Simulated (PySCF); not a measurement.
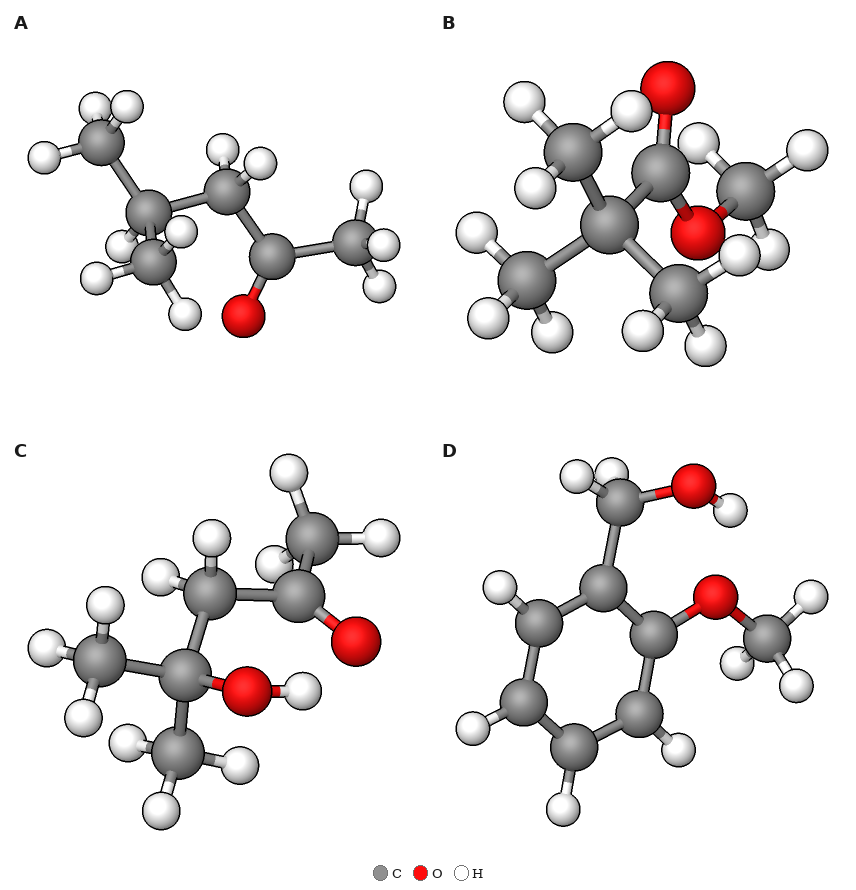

(Drawn from a calculation with PySCF.)

Question: Which panel belongs to which SMILES?
(1) CC(=O)CC(C)C
(2) COc1ccccc1CO
(3) COC(=O)C(C)(C)C
(4) CC(=O)CC(C)(C)O

Answer: A is (1), B is (3), C is (4), D is (2).

Run times: 4 timed runs behind this (inputs of 19 to 20 atoms) took 66 s to 2.3 min of wall time each, on one thread (processor not recorded).
